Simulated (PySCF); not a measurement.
**C2H6O3Si: density, localisation and related maps**

```yaml
atoms:
  - { symbol: C, position_ang: [-1.8505, -0.8745, -0.0795] }
  - { symbol: O, position_ang: [-1.1055, -0.0050, -0.8924] }
  - { symbol: Si, position_ang: [0.1098, 1.0010, -0.5617] }
  - { symbol: C, position_ang: [1.4465, 0.0770, 0.4719] }
  - { symbol: O, position_ang: [1.2052, -0.8083, 1.2606] }
  - { symbol: O, position_ang: [2.7013, 0.4857, 0.2519] }
  - { symbol: H, position_ang: [-2.2894, -1.6359, -0.7249] }
  - { symbol: H, position_ang: [-2.6489, -0.3243, 0.4225] }
  - { symbol: H, position_ang: [-1.2154, -1.3498, 0.6686] }
  - { symbol: H, position_ang: [-0.2755, 2.1580, 0.2537] }
  - { symbol: H, position_ang: [0.5953, 1.2964, -1.8963] }
  - { symbol: H, position_ang: [3.3282, -0.0210, 0.7997] }
```

Geometry: GFN2-xTB.

Computed with PBE0/def2-SVPD, SCF density, gas phase (PySCF).

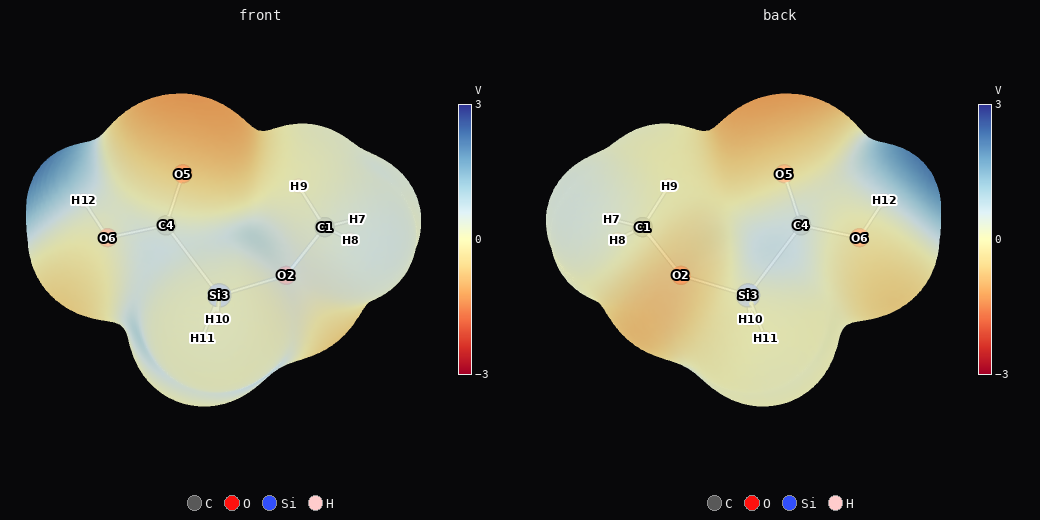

Figure 1. The electrostatic potential painted on the density surface at 0.001 e/bohr³, seen from the front and from behind; red is negative and blue positive.

> Describe the electrostatic potential map.

The most negative region (about −1.2 V) lies over O5, the most positive (about +2.1 V) over H12. O5 is a likely acceptor of a hydrogen bond.

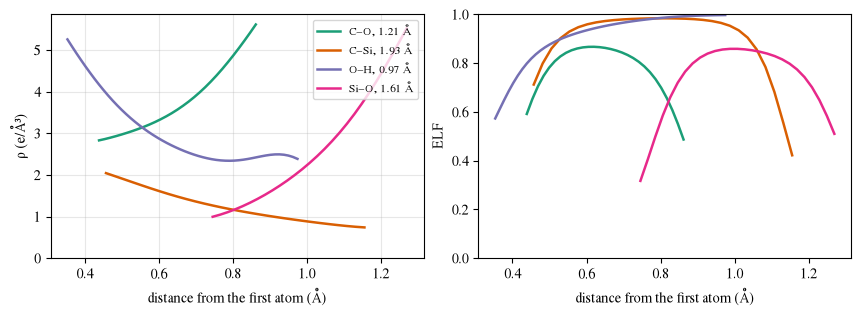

Figure 2. Electron density and electron localisation function along straight lines between neighbouring atoms. The curves leave out the atomic cores.

> What kind of bonding do the profiles show?

C–O (1.21 Å): ρ at the midpoint is about 3.3 e/Å³; the ELF peaks at about 0.85 between the atoms; a short, multiple covalent bond.
C–Si (1.93 Å): the density is about 0.93 e/Å³ at the midpoint; the ELF peaks at about 1 between the atoms; a shared electron pair.
O–H (0.97 Å): ρ is about 3.7 e/Å³ halfway; the ELF climbs to about 1 towards the hydrogen, as it does in any bond to H; an ordinary covalent bond to hydrogen.
Si–O (1.61 Å): the density is about 1.2 e/Å³ at the midpoint; the ELF peaks at about 0.85 between the atoms (a polar covalent bond).

Run time: the TDDFT PBE0/def2-SVPD run behind this (12 atoms in its input) took 25 s (wall time) on one thread of Arm Neoverse V1, with a peak memory of 0.73 GiB. The host was shared with other jobs, which can slow a run.
